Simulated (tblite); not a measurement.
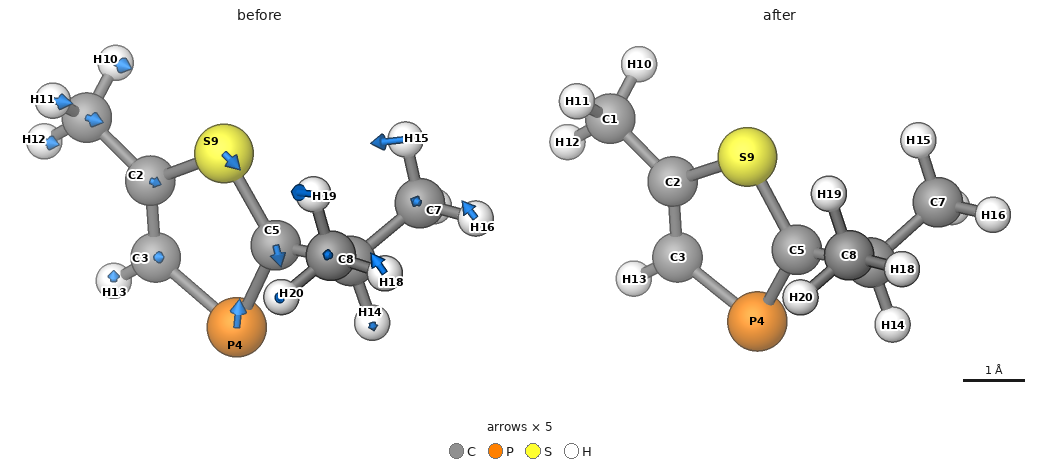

The structure of C₇H₁₁PS before (left) and after (right) a relaxation, at one scale. The blue arrows give the displacements, 5 times their true length.

A ball-and-stick model, seen from a free direction.

The calculation used tblite 0.8.0, GFN2-xTB geometry optimisation, gas phase. 

Question: Summarise the run.

Answer: The energy falls by 10.6 kcal/mol in 39 geometry steps. The largest moves after the best rigid fit, 0.13 Å, are those of H atoms. By element the largest moves are H 0.13 Å, P 0.10 Å, S 0.08 Å, C 0.08 Å. Some distances before and after: C–P 1.861 → 1.711 Å, C–P 1.836 → 1.766 Å, C–C 1.375 → 1.353 Å, C–C 1.511 → 1.491 Å. Among the angles between lasting bonds that change: C–P–C 88.2° → 93.4°, P–C–C 119.4° → 124.3°, P–C–H 115.9° → 120.5°.
